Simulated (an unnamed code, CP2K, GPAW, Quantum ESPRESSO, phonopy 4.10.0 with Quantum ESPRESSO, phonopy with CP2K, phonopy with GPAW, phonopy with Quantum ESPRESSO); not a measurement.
**MoS2 (P-6m2): zone-centre modes from displaced atoms**

Wanted: relaxed cell and Γ modes of MoS2 (P-6m2), from more than one program.

Method: DFT LDA, scalar-relativistic, plane waves, PseudoDojo norm-conserving pseudopotentials (first level), in Quantum ESPRESSO 7.5.

**1. Starting point**

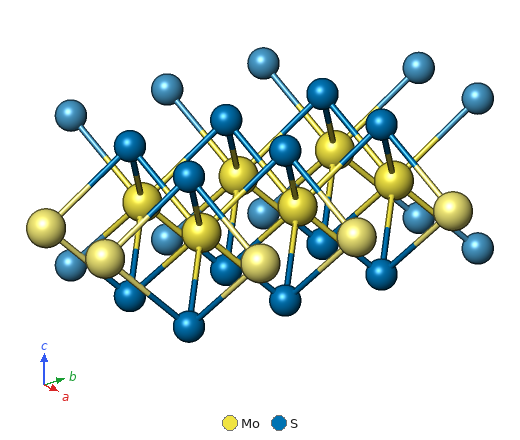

The starting structure, seen slightly off an axis (molybdenum yellow, sulfur blue). 2×3×1 cells are drawn. Some periodic images of atoms are drawn too.

The cell holds 3 atoms: 1 Mo and 2 S. Cell: a = 3.170 Å, b = 3.170 Å, c = 20.000 Å, α = 90.0°, β = 90.0°, γ = 120.0°. Vacuum lies along c.

**2. A probe with smearing**

A cheap run with smearing and empty bands tells whether the crystal has a gap, which sets the smearing width and the k meshes later on.

This step: DFT LDA, scalar-relativistic, plane waves, PAW; PAW set soft_1 (unnamed code).

Contents of input.yaml:

```yaml
crystal:
  lattice:
    - [3.17, 0.0, 0.0]
    - [-1.585, 2.7453, 0.0]
    - [0.0, 0.0, 20.0]
  atoms:
    - { symbol: Mo, position: [0.333333, 0.666667, 0.5] }
    - { symbol: S, position: [0.666667, 0.333333, 0.5775] }
    - { symbol: S, position: [0.666667, 0.333333, 0.4225] }
kpoints:
  mp_grid: { grid: [6, 6, 1] }
hamiltonian:
  xc: lda
  pseudopotentials: { kind: paw, paw: { folder: soft_1 }, xc_functional: pbe }
scf:
  occupations: { method: gaussian, width: 0.1 }
output:
  forces: true
  stress: true
  eigenvalues: true
```

Launch:

```bash
$ dft run input.yaml --threads 2 --pin off --max-ram 5120MiB --backend cpu --events-out ev --progress --plain --runs-dir out
```

Numbers of over 12 decimals in the logs are rounded to 6 here.

The log of the run:

```text
Warning: the atoms were moved onto the symmetric positions of the space group found under crystal.symmetry.tolerance 1.0e-5 (fractional; no operation is sought that the atoms, as they stand in a round, miss by more than twice it, and no atom is moved by as much as it), and the run uses the moved positions. Before a round's move an operation carried an atom to 4.23e-6 Å from where it should land, the largest such dist [...]
Engine: dft, aarch64-unknown-linux-gnu
Pseudopotentials: kind: paw
Pseudopotential: Mo, paw, valence charge 14, recommended cutoff 420 eV (normal), soft_1/Mo.paw
Pseudopotential: S, paw, valence charge 6, recommended cutoff 420 eV (normal), soft_1/S.paw
Functional definition: SPW92
  exchange = slater_x
  correlation = pw_c
Crystal: 3 atoms, lattice volume = 174.052 Å³
Basis set: ecut = 420 eV, 3391 PW (Γ)
Bands: 17, of which v1, the nominal top of the filled ones, is band 13 counted from 1 (12 counted from 0)
[...]
E_core_change = 0.779211  (= ΣΔE_core)
  E_smearing   = -0.000000  (= −TS)
  E_closure    = 0.000000  (closes the sum)
  Σ components = -6584.774465   (vs F -6584.774465, Δ=0.00e0)
--- Forces (eV/Å), atoms counted from 1 ---
  atom   1  Mo     0.00000000    -0.00000000    -0.00000000
  atom   2  S     -0.00000000    -0.00000000    -0.27614807
  atom   3  S     -0.00000000    -0.00000000     0.27614807
  max |Σ_I F_I| component: 1.34e-16 eV/Å
--- Stress (GPa, compression-positive) ---
       -1.631327       0.000000      -0.000000
        0.000000      -1.631327      -0.000000
       -0.000000      -0.000000      -0.786365
  P = ⅓ Tr σ = -1.3497 GPa (-13.497 kbar)
--- Band table (eV; the first three rows and the last of 7) ---
  k-point 0: bands = [... 9 lower, -2.9628, -2.7344, -2.7344, -1.1920, 1.6016, 1.6016, 1.8969, 1.8969]
  k-point 1: bands = [... 9 lower, -3.4526, -3.2906, -2.2379, -1.4771, 1.1365, 1.3861, 1.4930, 2.2134]
  k-point 2: bands = [... 9 lower, -4.0956, -2.7708, -2.5733, -2.1894, 1.0510, 1.1622, 2.2051, 2.9764]
  k-point 6: bands = [... 9 lower, -4.7293, -4.0792, -3.2940, -1.2355, 0.4596, 1.8676, 2.4186, 3.7466]
[key lines of the parts left out:]
SCF converged after 9 iterations
Free energy (F): -6584.774465 eV
Fermi energy:    -0.368259 eV
```

Run time: 1.2 s. Hardware: 2 threads of Arm Neoverse V1, shared host; peak memory 0.31 GiB; 2.2 s of CPU time.

Worked out from the results:

```
gap on the k-mesh : 1.652 eV
area per atom     : 2.901 Å²
```

A gap of 1.7 eV opens on this mesh, so the crystal is taken as an insulator.

**3. Relaxing the cell, Quantum ESPRESSO LDA**

A level has its own equilibrium cell, which is sought here; levels that aren't relaxed below take the first one's cell. Plane waves with PseudoDojo NC potentials: the basis doesn't move with the atoms and converges with the cutoff.

This step: DFT LDA, scalar-relativistic, plane waves, PseudoDojo norm-conserving pseudopotentials (Quantum ESPRESSO 7.5).

Contents of relax.py:

```python
import os
import numpy as np
from ase.io import read, write
from ase.calculators.espresso import Espresso, EspressoProfile
from ase.constraints import FixSymmetry
from ase.optimize import BFGS
from ase.filters import FrechetCellFilter

def calculator(label):
    return Espresso(profile=EspressoProfile(command='mpirun -n 2 pw.x -nk 2', pseudo_dir=os.path.abspath('pseudo')), directory=label,
                    pseudopotentials={'Mo': 'Mo.upf', 'S': 'S.upf'}, kpts=(9, 9, 1),
                    input_data=dict(ecutwfc=84.0, ecutrho=336.0, occupations='smearing', smearing='gaussian', degauss=0.002, conv_thr=1e-10,
                                    mixing_beta=0.7, electron_maxstep=200, tprnfor=True, tstress=True))

atoms = read('POSCAR')
atoms.set_constraint(FixSymmetry(atoms, symprec=1e-3))
atoms.calc = calculator('relax')
opt = BFGS(FrechetCellFilter(atoms, mask=[1, 1, 0, 0, 0, 1]), trajectory='relax.traj')
if not opt.run(fmax=0.002, steps=80):
    raise RuntimeError('relaxation not converged')
print('cell', atoms.cell.cellpar().round(4), 'volume per atom', round(atoms.get_volume() / len(atoms), 4))
```

Contents of POSCAR:

```
Mo S 
 1.0000000000000000
     3.1699999999999999    0.0000000000000000    0.0000000000000000
    -1.5850000000000000    2.7452999999999999    0.0000000000000000
     0.0000000000000000    0.0000000000000000   20.0000000000000000
 Mo  S  
   1   2
Direct
  0.3333329999999999  0.6666669999999999  0.5000000000000000
  0.6666669999999999  0.3333330000000000  0.5775000000000000
  0.6666669999999999  0.3333330000000000  0.4225000000000000
```

Launch:

```bash
$ python relax.py
```

The log of the run:

```text
[clock times left out]
Step          Energy          fmax
BFGS:    0    -2519.521535        0.581911
BFGS:    1    -2519.531724        0.451609
BFGS:    2    -2519.544428        0.198500
BFGS:    3    -2519.545584        0.171934
BFGS:    4    -2519.548357        0.002321
BFGS:    5    -2519.548358        0.000052
cell [  3.1206   3.1206  20.      90.      90.     120.    ] volume per atom 56.224
```

Relaxation path:

```tsv
step	energy less that of the first step (eV)	largest force (eV/Å)	volume (Å³)
1	0.0000	0.2718	174.05
2	-0.0102	0.1402	173.09
3	-0.0229	0.1985	170.23
4	-0.0240	0.1719	169.94
5	-0.0268	0.0023	168.67
6	-0.0268	0.0000	168.67
```

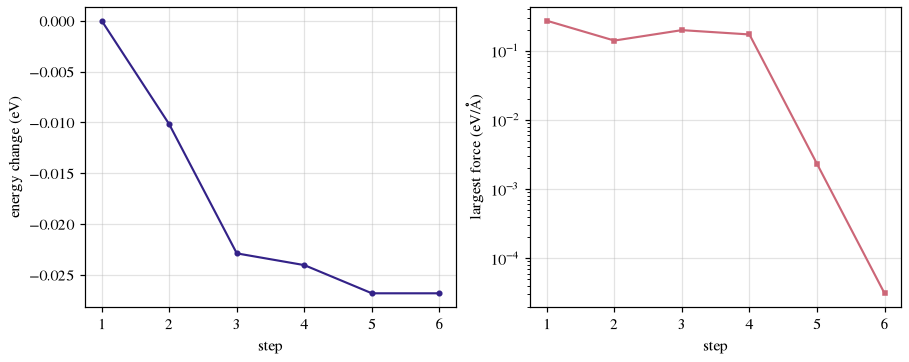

Energy and largest force along the relaxation.

```tsv
cell as run	before	after	change
a (Å)	3.170	3.121	-1.6 %
b (Å)	3.170	3.121	-1.6 %
```

The relaxed structure:

```
Mo S
1.0
     3.12062    0.00000    0.00000
    -1.56031    2.70254    0.00000
     0.00000    0.00000   20.00000
Mo S
1 2
Direct
  0.33333 0.66667 0.50000
  0.66667 0.33333 0.57765
  0.66667 0.33333 0.42235
```

Numbers from this step:

```
area per atom : 2.811 Å²
```

The cutoff is raised for this step, since the stress converges more slowly than the forces and a low one would shrink the cell.

**4. Displaced cells, Quantum ESPRESSO LDA (own cell)**

At the zone centre all cells move alike, so single atoms of the unit cell are moved, by 0.02 Å along the few directions that symmetry leaves unlike. In this tall cell the chosen directions point almost along c, so the in-plane shifts are only some thousandths of an Å and the in-plane and shear modes carry more noise.

Contents of forces.py:

```python
import os
import numpy as np
from ase.io import read, write
from ase.calculators.espresso import Espresso, EspressoProfile
from glob import glob

def calculator(label):
    return Espresso(profile=EspressoProfile(command='mpirun -n 2 pw.x -nk 2', pseudo_dir=os.path.abspath('pseudo')), directory=label,
                    pseudopotentials={'Mo': 'Mo.upf', 'S': 'S.upf'}, kpts=(9, 9, 1),
                    input_data=dict(ecutwfc=72.0, ecutrho=288.0, occupations='smearing', smearing='gaussian', degauss=0.002, conv_thr=1e-10,
                                    mixing_beta=0.7, electron_maxstep=200, tprnfor=True, tstress=False))

forces = []
for name in sorted(glob('POSCAR-*')):
    atoms = read(name, format='vasp')
    atoms.calc = calculator(name.replace('POSCAR', 'disp'))
    forces.append(atoms.get_forces())
    print(name, 'energy', round(atoms.get_potential_energy(), 6), 'eV  largest force', round(float(abs(forces[-1]).max()), 5), 'eV/A', flush=True)
np.save('forces.npy', np.array(forces))
```

Contents of POSCAR:

```
Mo S 
 1.0000000000000000
     3.1206206989748706    0.0000000000000000    0.0000000000000000
    -1.5603103744874345    2.7025367864540324    0.0000000000000000
     0.0000000000000000    0.0000000000000000   20.0000000000000000
 Mo  S  
   1   2
Direct
  0.3333333333333334  0.6666666666666666  0.5000000000000000
  0.6666666666666666  0.3333333333333334  0.5776541000000001
  0.6666666666666666  0.3333333333333334  0.4223459000000001
```

Contents of displace.py:

```python
import phonopy
from phonopy.interface.calculator import read_crystal_structure, write_supercells_with_displacements

cell, info = read_crystal_structure('POSCAR', interface_mode='vasp')
ph = phonopy.Phonopy(cell, supercell_matrix=[1, 1, 1], primitive_matrix='P')
ph.generate_displacements(distance=0.02)
write_supercells_with_displacements('vasp', ph.supercell, ph.supercells_with_displacements)
ph.save('phonopy_disp.yaml')
print(len(ph.supercells_with_displacements), 'displaced supercells of', len(ph.supercell), 'atoms')
```

Launch:

```bash
$ python displace.py
$ python forces.py
```

The log of the run:

```text
POSCAR-001 energy -2519.538087 eV  largest force 0.63809 eV/A
POSCAR-002 energy -2519.540974 eV  largest force 0.34877 eV/A
POSCAR-003 energy -2519.540863 eV  largest force 0.36538 eV/A
```

The largest force components lie between 0.35 and 0.64 eV/Å.

**5. Force constants by phonopy, Quantum ESPRESSO LDA (own cell)**

Forces over shifts give the constants, symmetry fills in the rest, and the drift of the forces is removed so that the acoustic modes vanish at Γ.

Contents of phonons.py:

```python
import numpy as np
import phonopy

ph = phonopy.load('phonopy_disp.yaml', produce_fc=False, is_nac=False)
f = np.load('forces.npy')
ph.forces = f - f.mean(axis=1, keepdims=True)
ph.produce_force_constants()
ph.symmetrize_force_constants()
ph.run_qpoints([[0, 0, 0]])
print('THz', np.round(ph.qpoints.frequencies[0], 3))
ph.set_irreps([0, 0, 0], degeneracy_tolerance=0.05)
ph.show_irreps()
```

Launch:

```bash
$ python phonons.py
```

The log of the run:

```text
THz [-0.     0.     0.     8.7    8.7   11.776 11.776 12.344 14.329]

-------------------------------
  Irreducible representations
-------------------------------
q-point: [0. 0. 0.]
Point group: -6m2
Point group at q-point: -6m2

Original rotation matrices:

     1         2         3         4         5         6
 --------  --------  --------  --------  --------  --------
  1  0  0  -1  1  0   0 -1  0   1  0  0  -1  1  0   0 -1  0
  0  1  0  -1  0  0   1 -1  0   0  1  0  -1  0  0   1 -1  0
  0  0  1   0  0 -1   0  0  1   0  0 -1   0  0  1   0  0 -1

     7         8         9        10        11        12
 --------  --------  --------  --------  --------  --------
  0 -1  0   1  0  0  -1  1  0   0 -1  0   1  0  0  -1  1  0
 -1  0  0   1 -1  0   0  1  0  -1  0  0   1 -1  0   0  1  0
  0  0 -1   0  0  1   0  0 -1   0  0  1   0  0 -1   0  0  1

Transformation matrix:

 1.000  0.000  0.000
 0.000  1.000  0.000
 0.000  0.000  1.000

Rotation matrices after transformation matrix:

     E        S3        C3        sgh       C3        S3
 --------  --------  --------  --------  --------  --------
  1  0  0  -1  1  0   0 -1  0   1  0  0  -1  1  0   0 -1  0
  0  1  0  -1  0  0   1 -1  0   0  1  0  -1  0  0   1 -1  0
  0  0  1   0  0 -1   0  0  1   0  0 -1   0  0  1   0  0 -1

    C'2       sgv       C'2       sgv       C'2       sgv
 --------  --------  --------  --------  --------  --------
  0 -1  0   1  0  0  -1  1  0   0 -1  0   1  0  0  -1  1  0
 -1  0  0   1 -1  0   0  1  0  -1  0  0   1 -1  0   0  1  0
  0  0 -1   0  0  1   0  0 -1   0  0  1   0  0 -1   0  0  1

Character table:

  1 (  -0.000): Not found. Try adjusting tolerance value in IRREPS.
    ( 3,   0.0) ( 2, 180.0) ( 0,   0.0) ( 1,   0.0) ( 0,   0.0) ( 2, 180.0)
    ( 1, 180.0) ( 1,   0.0) ( 1, 180.0) ( 1,   0.0) ( 1, 180.0) ( 1,   0.0)

  4 (   8.700): E''
    ( 2,   0.0) ( 1,   0.0) ( 1, 180.0) ( 2, 180.0) ( 1, 180.0) ( 1,   0.0)
    ( 0,   0.0) ( 0,   0.0) ( 0,   0.0) ( 0,   0.0) ( 0,   0.0) ( 0,   0.0)

  6 (  11.776): E'
    ( 2,   0.0) ( 1, 180.0) ( 1, 180.0) ( 2,   0.0) ( 1, 180.0) ( 1, 180.0)
    ( 0,   0.0) ( 0,   0.0) ( 0,   0.0) ( 0,   0.0) ( 0,   0.0) ( 0,   0.0)

  8 (  12.344): A1'
    ( 1,   0.0) ( 1,   0.0) ( 1,   0.0) ( 1,   0.0) ( 1,   0.0) ( 1,   0.0)
    ( 1,   0.0) ( 1,   0.0) ( 1,   0.0) ( 1,   0.0) ( 1,   0.0) ( 1,   0.0)

  9 (  14.329): A2''
    ( 1,   0.0) ( 1, 180.0) ( 1,   0.0) ( 1, 180.0) ( 1,   0.0) ( 1, 180.0)
    ( 1, 180.0) ( 1,   0.0) ( 1, 180.0) ( 1,   0.0) ( 1, 180.0) ( 1,   0.0)
```

Numbers from this step:

```yaml
highest_optical_zone_centre_mode_no_lo_to_term: 478.0 cm⁻¹
lowest_optical_zone_centre_mode: 290.2 cm⁻¹
```

No LO-TO term; unit eigenvectors of the mass-weighted matrix. Modes at Γ, with each element's share of the kinetic energy:

```tsv
mode	frequency (cm⁻¹)	Mo %	S %
1	0.0	60	40
2	0.0	60	40
3	0.0	60	40
4	290.2	0	100
5	290.2	0	100
6	392.8	40	60
7	392.8	40	60
8	411.7	0	100
9	478.0	40	60
```

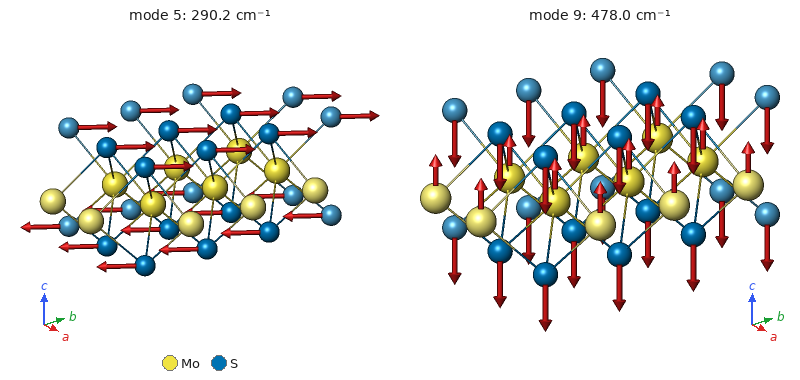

Displacement patterns of modes 5 and 9 at Γ; arrows are exaggerated. 2×3×1 cells are drawn. Some periodic images of atoms are drawn too.

The lowest optical mode at Γ lies at 290 cm⁻¹.

**6. Relaxing the atoms, CP2K LDA DZVP-MOLOPT-SR-GTH**

The cell is kept, and the atoms are brought to rest at this level, so that the force constants belong to its own geometry. Gaussian orbitals (DZVP-MOLOPT-SR-GTH) carry the states and a plane-wave grid the density; both limit the forces.

This step: DFT LDA, Gaussian and plane waves, DZVP-MOLOPT-SR-GTH basis, GTH pseudopotentials (CP2K 2026.2).

Contents of relax.py:

```python
import os
import numpy as np
from ase.io import read, write
from ase.units import Rydberg
from ase.calculators.cp2k import CP2K
from ase.constraints import FixSymmetry
from ase.optimize import BFGS

INP = '''&FORCE_EVAL
 &DFT
  &XC
   &XC_FUNCTIONAL PADE
   &END
  &END
  &MGRID
   REL_CUTOFF 60
  &END
  &QS
   EPS_DEFAULT 1E-12
  &END
  &KPOINTS
   SCHEME MONKHORST-PACK 9 9 1
   GAMMA_CENTERED T
  &END
  &SCF
   EPS_SCF 2E-8
   SCF_GUESS ATOMIC
   ADDED_MOS 8
   &DIAGONALIZATION
   &END
   &MIXING
    METHOD BROYDEN_MIXING
    ALPHA 0.2
    NBUFFER 10
   &END
   &SMEAR
    METHOD FERMI_DIRAC
    ELECTRONIC_TEMPERATURE 300
   &END
  &END
 &END
&END'''

def calculator(label):
    return CP2K(command='mpirun -n 2 cp2k.psmp -s', label=label, xc=None, basis_set='DZVP-MOLOPT-SR-GTH', basis_set_file='BASIS_MOLOPT',
                potential_file='GTH_POTENTIALS', pseudo_potential='GTH-PADE', cutoff=800 * Rydberg, max_scf=200,
                stress_tensor=False, print_level='MEDIUM', inp=INP)

atoms = read('POSCAR')
atoms.set_constraint(FixSymmetry(atoms, symprec=1e-3))
atoms.calc = calculator('relax')
opt = BFGS(atoms, trajectory='relax.traj')
if not opt.run(fmax=0.002, steps=80):
    raise RuntimeError('relaxation not converged')
print('cell', atoms.cell.cellpar().round(4), 'volume per atom', round(atoms.get_volume() / len(atoms), 4))
```

POSCAR is that of step 4.

Launch:

```bash
$ python relax.py
```

The log of the run:

```text
[clock times left out]
Step          Energy          fmax
BFGS:    0    -2415.928927        0.177024
BFGS:    1    -2415.929689        0.124408
BFGS:    2    -2415.930440        0.001412
cell [  3.1206   3.1206  20.      90.      90.     120.    ] volume per atom 56.2239
```

The steps of the relaxation:

```tsv
step	energy less that of the first step (eV)	largest force (eV/Å)
1	0.0000	0.1770
2	-0.0008	0.1244
3	-0.0015	0.0014
```

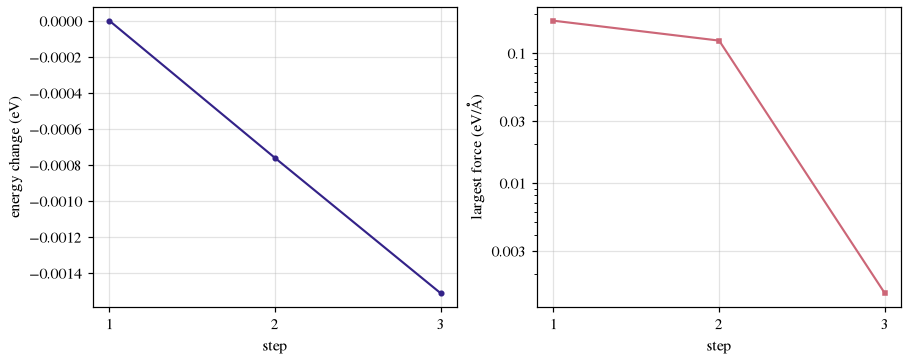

Energy and largest force along the relaxation.

The relaxed structure:

```
CELL_PARAMETERS angstrom
3.12062 0.00000 0.00000
-1.56031 2.70254 0.00000
0.00000 0.00000 20.00000
ATOMIC_POSITIONS crystal
Mo 0.33333 0.66667 0.50000
S 0.66667 0.33333 0.57808
S 0.66667 0.33333 0.42192
```

The free energy falls by 0.5 meV an atom, and the optimiser's largest gradient ends at 0.001 eV/Å.

**7. Displaced cells, CP2K LDA DZVP-MOLOPT-SR-GTH**

In this tall cell the chosen directions point almost along c, so the in-plane shifts are only some thousandths of an Å and the in-plane and shear modes carry more noise.

Contents of forces.py:

```python
import os
import numpy as np
from ase.io import read, write
from ase.units import Rydberg
from ase.calculators.cp2k import CP2K
from glob import glob

INP = '''&FORCE_EVAL
 &DFT
  &XC
   &XC_FUNCTIONAL PADE
   &END
  &END
  &MGRID
   REL_CUTOFF 60
  &END
  &QS
   EPS_DEFAULT 1E-12
  &END
  &KPOINTS
   SCHEME MONKHORST-PACK 9 9 1
   GAMMA_CENTERED T
  &END
  &SCF
   EPS_SCF 2E-8
   SCF_GUESS ATOMIC
   ADDED_MOS 8
   &DIAGONALIZATION
   &END
   &MIXING
    METHOD BROYDEN_MIXING
    ALPHA 0.2
    NBUFFER 10
   &END
   &SMEAR
    METHOD FERMI_DIRAC
    ELECTRONIC_TEMPERATURE 300
   &END
  &END
 &END
&END'''

def calculator(label):
    return CP2K(command='mpirun -n 2 cp2k.psmp -s', label=label, xc=None, basis_set='DZVP-MOLOPT-SR-GTH', basis_set_file='BASIS_MOLOPT',
                potential_file='GTH_POTENTIALS', pseudo_potential='GTH-PADE', cutoff=800 * Rydberg, max_scf=200,
                stress_tensor=False, print_level='MEDIUM', inp=INP)

forces = []
for name in sorted(glob('POSCAR-*')):
    atoms = read(name, format='vasp')
    atoms.calc = calculator(name.replace('POSCAR', 'disp'))
    forces.append(atoms.get_forces())
    print(name, 'energy', round(atoms.get_potential_energy(), 6), 'eV  largest force', round(float(abs(forces[-1]).max()), 5), 'eV/A', flush=True)
    atoms.calc.close()
np.save('forces.npy', np.array(forces))
```

Contents of POSCAR:

```
Mo S 
 1.0000000000000000
     3.1206206989748706    0.0000000000000000    0.0000000000000000
    -1.5603103244874350    2.7025368153215457    0.0000000000000000
     0.0000000000000000    0.0000000000000000   20.0000000000000000
 Mo  S  
   1   2
Direct
  0.3333333333333333  0.6666666666666666  0.5000000000000000
  0.6666666666666666  0.3333333333333333  0.5780795000000000
  0.6666666666666666  0.3333333333333333  0.4219205000000000
```

displace.py is that of step 4.

Launch:

```bash
$ python displace.py
$ python forces.py
```

The log of the run:

```text
POSCAR-001 energy -2415.923987 eV  largest force 0.64241 eV/A
POSCAR-002 energy -2415.926896 eV  largest force 0.35238 eV/A
POSCAR-003 energy -2415.926725 eV  largest force 0.37214 eV/A
```

Numbers from this step:

| Quantity | Value |
| --- | --- |
| net force left over, by displaced cell | 1.00e-5, 0, 0 eV/Å |

The largest force components lie between 0.35 and 0.64 eV/Å.

(Part 1 of 2 ends here.)

[Host names and launcher messages were left out of these logs when they were recorded.]

[Logs are printed without paths, hosts, clocks, repeated set-up lines and the standing remarks that a program may print on its own settings, such as how far it seeks lower states.]

[Hosts, paths, dates, database ids (printed as entryN), source tags and the programs' standing remarks are cut or masked in the printed files.]
